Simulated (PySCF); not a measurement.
The calculation's input:

```
{"job": {"xc": "PBE0", "basis": "6-31G*", "kind": "nmr", "pop": true}, "charge": 0, "multiplicity": 1}
C      3.126048    -1.514346    -0.964507
C      2.640800    -0.308343    -1.204504
Si     1.986281     0.846262     0.125265
N      0.826061     1.903253    -0.599065
Ge    -0.500806     2.715960     0.340535
N     -1.790713     1.631197     1.020500
Si    -3.071648     0.864663     0.157124
N     -2.714387    -0.764311    -0.367764
Si    -1.318579    -1.335120    -1.149846
F     -1.675732    -2.479130    -2.217679
F     -0.757863    -0.179496    -2.111101
N     -0.101816    -2.002368    -0.147168
Si     0.406235    -1.531454     1.430134
F     -0.926936    -1.257270     2.302474
N      1.328908    -0.089131     1.449374
H      3.498982    -2.161774    -1.744757
H      3.168752    -1.908655     0.038220
H      2.623138     0.046112    -2.226973
H      3.017666     1.675768     0.769395
H      0.577630     1.678523    -1.549671
H     -1.175244     3.682653    -0.589095
H      0.159117     3.380316     1.519252
H     -1.520207     1.140696     1.859784
H     -4.209303     0.711561     1.067541
H     -3.332082     1.679756    -1.028239
H     -3.288625    -1.480449     0.041861
H      0.548634    -2.601048    -0.627927
H      1.049845    -2.669156     2.066718
H      1.405936     0.353284     2.350981
```

Command:

```sh
OMP_NUM_THREADS=1 python ens_run.py task.json out
```

Geometry: GFN2-xTB.

These are results of PBE0/6-31G*, SCF density, gas phase, non-relativistic in PySCF, not measurements.

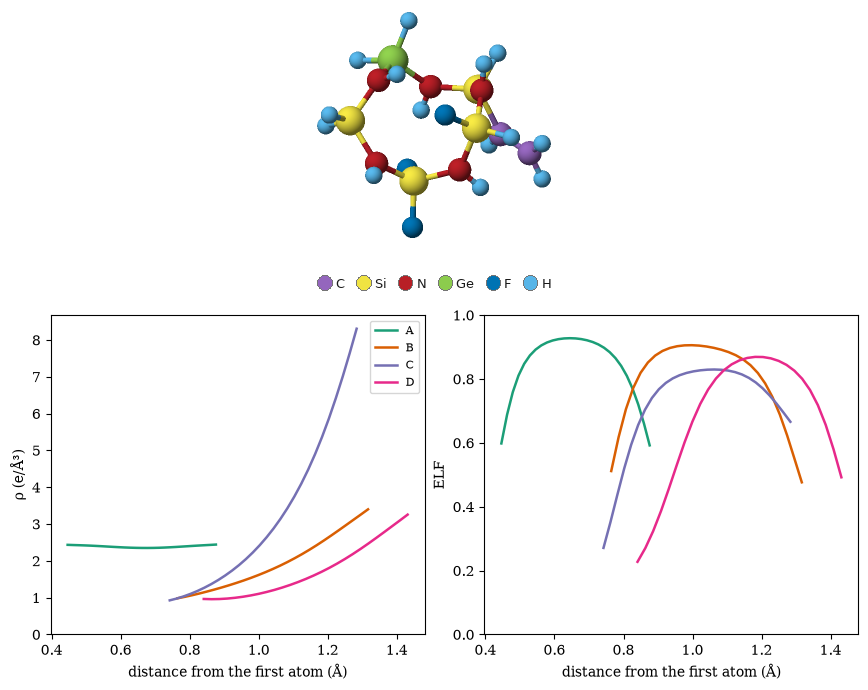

C2H14F3GeN5Si4. Electron density and ELF along straight lines between neighbouring atoms. The curves leave out the atomic cores. The structure is drawn too.

Question: Which curve belongs to which contact (C–C, Ge–N, Si–F and Si–N)? The first atom named is at distance zero.

Answer: Curve A: C–C (1.32 Å): the density is about 2.4 e/Å³ at the midpoint; the ELF peaks at about 0.95 between the atoms (a multiple bond). Curve B: Si–N (1.70 Å): ρ at the midpoint is about 1.2 e/Å³; the ELF peaks at about 0.90 between the atoms, as expected for a polar covalent bond. Curve C: Si–F (1.60 Å): ρ is about 1.1 e/Å³ halfway; the ELF peaks at about 0.85 in the valence shell of F, 0.5 Å from its nucleus, and is about 0.50 at the midpoint. Curve D: Ge–N (1.82 Å): the density is about 0.98 e/Å³ at the midpoint; the ELF peaks at about 0.85 in the valence shell of N, 0.6 Å from its nucleus, and is about 0.40 at the midpoint.

Time and hardware: the PBE0/6-31G* NMR shielding run behind this (29 atoms in its input) took 2.8 min on one thread of Arm Neoverse V1, with a peak memory of 1.8 GiB. The host was shared with other jobs, which can slow a run.
